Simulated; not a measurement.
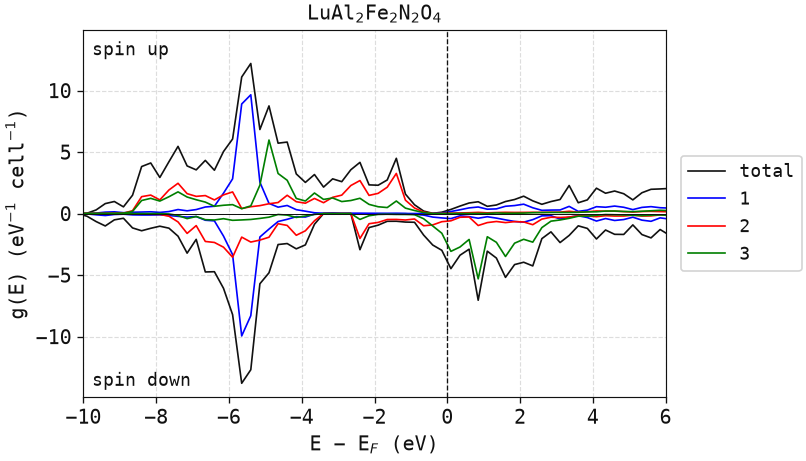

Density of states. Energies are counted from the Fermi level. The partial curves are projected on Löwdin-orthogonalised atomic shells. Spin-down states are drawn negative.

Calculation on LuAl₂Fe₂N₂O₄ (interface cell), 11 atoms in the cell.

Level of theory: DFT with r2SCAN, PAW plane waves, spin-polarised, 7×6×2 k mesh, 500 eV cutoff.

### Assign each number in the legend. The candidates: Fe, Lu, O.

1 is Lu; 2 is O; 3 is Fe.

### Metal or insulator, and how many states lie at the Fermi level?

It is a metal. The density of states at the Fermi level is about 4 per eV and cell (mean within 0.25 eV), or 0.36 per atom.

Spin-orbit coupling is left out, which matters for Lu.

The run behind this (11 atoms in its input) took 3.7 min (wall time) on 2 threads (processor not recorded). The program was a development build.
